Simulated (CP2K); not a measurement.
# C2H7BO2S (SMILES BSC(O)OC): a first try and a second

Wanted: the energy of C2H7BO2S, AM1.

The calculation is run with CP2K 2026.2.

1 further run of the same task is left out (set aside as unsound or not needed).

## Step 1: The system as given

The species is C2H7BO2S (13 atoms), meant as a singlet with charge 0. As SMILES, `BSC(O)OC`. Geometry: a rough force-field guess. This is one conformer, not always the lowest.

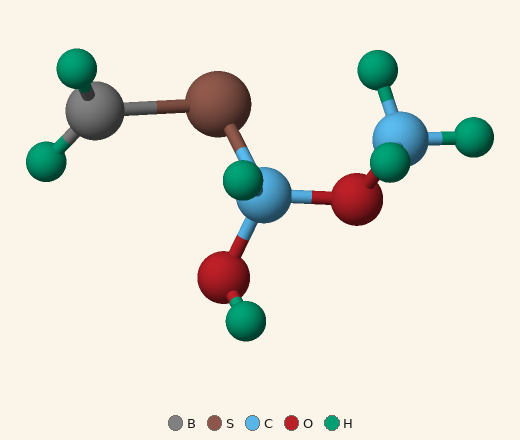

The structure, seen from a chosen angle (boron grey, sulfur brown, carbon blue, oxygen red, hydrogen teal).

## Step 2: Try one

molecule.xyz

```xyz
13

B      0.776400    -2.546800     0.248800
S     -0.806100    -1.416800     0.436600
C     -0.152300     0.008700    -0.503000
O      0.057800    -0.339400    -1.843400
O     -1.005600     1.096900    -0.394900
C     -0.712600     1.874800     0.776500
H      1.621800    -2.451500     1.041300
H      0.863600    -3.200500    -0.704100
H      0.908200     0.262500    -0.062100
H      0.454600     0.400500    -2.268300
H     -1.494200     2.647900     0.913000
H      0.292700     2.371900     0.694600
H     -0.783800     1.256900     1.679900
```

molecule.inp

```
&GLOBAL
    PROJECT molecule
    RUN_TYPE ENERGY
    PRINT_LEVEL MEDIUM
&END

&FORCE_EVAL
    METHOD QUICKSTEP
    &DFT
        CHARGE 0
        MULTIPLICITY 1
        &QS
            METHOD AM1
            EPS_DEFAULT 1.0E-10
            &SE
                &COULOMB
                    CUTOFF [angstrom] 50
                    RC_RANGE [angstrom] 0
                &END
                &EXCHANGE
                    CUTOFF [angstrom] 50
                    RC_RANGE [angstrom] 0
                &END
            &END
        # cluster boundary conditions
        &POISSON
            PERIODIC NONE
            POISSON_SOLVER ANALYTIC
        &END
        # self-consistent field
        &SCF
            SCF_GUESS ATOMIC
            EPS_SCF 1.0E-06
            MAX_SCF 100
            ADDED_MOS 4
            &DIAGONALIZATION
                ALGORITHM STANDARD
            &END
            &MIXING
                METHOD DIRECT_P_MIXING
                ALPHA 0.4
            &END
        &END
        # extra output
        &PRINT
            &MOMENTS
                PERIODIC F
                REFERENCE COM
                MAX_MOMENT 1
            &END
            &MO ON
                ENERGIES T
                OCCUPATION_NUMBERS T
                NDIGITS 6
                &EACH
                    QS_SCF 0
                &END
                ADD_LAST NUMERIC
            &END
            &HIRSHFELD OFF
            &END
        &END
    &END
    # structure
    &SUBSYS
        &CELL
            ABC [angstrom] 13.1 15.8 13.9
            PERIODIC NONE
        &END
        &TOPOLOGY
            COORD_FILE_NAME molecule.xyz
            COORD_FILE_FORMAT XYZ
            &CENTER_COORDINATES
            &END
        &END
    &END
&END
```

Started as:

```bash
$ OMP_NUM_THREADS=1 cp2k.psmp -i molecule.inp > molecule.out 2>&1
```

What it wrote:

```text
Possible matches for unknown subsection

 POISSON

   keyword EPSISO in section %__ROOT__%FORCE_EVAL%DFT%QS score:  106
   keyword EPS_ISO in section %__ROOT__%FORCE_EVAL%DFT%QS score:  105
   keyword EPSSVD in section %__ROOT__%FORCE_EVAL%DFT%QS score:  105
   enum PS in section %__ROOT__%FORCE_EVAL%DFT%QS for keyword EXTRAPOLATION score:  105
   enum PS in section %__ROOT__%FORCE_EVAL%DFT%QS for keyword INTERPOLATION score:  105

 *******************************************************************************
 *   ___                                                                       *
 *  /   \                                                                      *
 * [ABORT]                                                                     *
 *  \___/                unknown subsection POISSON of section QS              *
 *    |                                                                        *
 *  O/|                                                                        *
 * /| |                                                                        *
 * / \                                               input/input_parsing.F:192 *
 *******************************************************************************

 ===== Routine Calling Stack =====

            5 section_vals_parse
            4 section_vals_parse
            3 section_vals_parse
            2 section_vals_parse
            1 read_input
```

Wall time 0.89 s (1 thread of Intel Xeon 6975P-C (Granite Rapids), shared host); peak memory 0.16 GiB.

## Step 3: Reading the log

The input was rejected.

The log says `\___/                unknown subsection POISSON of section QS`. The fault: a section of the input isn't closed.

## Step 4: The mended input

molecule.xyz is that of step 2.

qs.inp

```
&GLOBAL
   PROJECT qs
   RUN_TYPE ENERGY
   PRINT_LEVEL MEDIUM
&END GLOBAL

&FORCE_EVAL
   METHOD QUICKSTEP
   &DFT
      CHARGE 0
      MULTIPLICITY 1
      &QS
         METHOD AM1
         EPS_DEFAULT 1.0E-10
         &SE
            &COULOMB
               CUTOFF [angstrom] 50
               RC_RANGE [angstrom] 0
            &END COULOMB
            &EXCHANGE
               CUTOFF [angstrom] 50
               RC_RANGE [angstrom] 0
            &END EXCHANGE
         &END SE
      &END QS
      # no periodic images
      &POISSON
         PERIODIC NONE
         POISSON_SOLVER ANALYTIC
      &END POISSON
      # self-consistent field
      &SCF
         SCF_GUESS ATOMIC
         EPS_SCF 1.0E-06
         MAX_SCF 100
         ADDED_MOS 4
         &DIAGONALIZATION
            ALGORITHM STANDARD
         &END DIAGONALIZATION
         &MIXING
            METHOD DIRECT_P_MIXING
            ALPHA 0.4
         &END MIXING
      &END SCF
      # extra output
      &PRINT
         &MOMENTS
            PERIODIC F
            REFERENCE COM
            MAX_MOMENT 1
         &END MOMENTS
         &MO ON
            ENERGIES T
            OCCUPATION_NUMBERS T
            NDIGITS 6
            &EACH
               QS_SCF 0
            &END EACH
            ADD_LAST NUMERIC
         &END MO
         &HIRSHFELD OFF
         &END HIRSHFELD
      &END PRINT
   &END DFT
   # atoms, cell and kinds
   &SUBSYS
      &CELL
         ABC [angstrom] 13.1 15.8 13.9
         PERIODIC NONE
      &END CELL
      &TOPOLOGY
         COORD_FILE_NAME molecule.xyz
         COORD_FILE_FORMAT XYZ
         &CENTER_COORDINATES
         &END CENTER_COORDINATES
      &END TOPOLOGY
   &END SUBSYS
&END FORCE_EVAL
```

Started as:

```bash
$ OMP_NUM_THREADS=1 cp2k.psmp -i qs.inp -o qs.out
```

What it wrote:

```text
CP2K| version string:                                       CP2K version 2026.2
[...]
 GLOBAL| Method name                                                        CP2K
[...]
 GLOBAL| Run type                                                         ENERGY
[...]
                             - Atoms:                                         13
[...]
                             - Spherical basis functions:                     31
[...]
 Number of electrons:                                                         36
[...]
     1 P_Mix/Diag. 0.40E+00    0.0     0.74710505       -37.5115272886 -3.75E+01
[...]
    19 DIIS/Diag.  0.90E-07    0.0     0.00000021       -46.1657276059 -4.69E-12
  *** SCF run converged in    19 steps ***
  Core-core repulsion energy [eV]:                           3109.51385833629411
  Core Hamiltonian energy [eV]:                             -2009.90513878968591
  Two-electron integral energy [eV]:                        -4711.68410889621373
  Electronic energy [eV]:                                   -4365.74719323779209
  Total energy [eV]:                                        -1256.23333490149867
  Atomic reference energy [eV]:                              1253.62088176513521
  Heat of formation [kcal/mol]:                               -60.24460528287749
[...]
 SE_DIPOLE| Moment [Debye]         -3.68907243      -1.30480887      -0.98170300
 SE_DIPOLE| Derivative [a.u.]       0.00000000       0.00000000       0.00000000
 ENERGY| Total FORCE_EVAL ( QS ) energy [hartree]            -46.165727605905005
[...]
```

Run time: 0.92 s. Hardware: 1 thread of Intel Xeon 6975P-C (Granite Rapids), shared host; peak memory 0.18 GiB.

## Step 5: What came out

At AM1:

| quantity | value |
| --- | --- |
| total energy | -46.16573 Eh |
| dipole moment | 4.03 D |
| HOMO energy | -8.92 eV |
| LUMO energy | -0.04 eV |
| HOMO–LUMO gap | 8.88 eV |
| heat of formation | -60.2 kcal/mol |
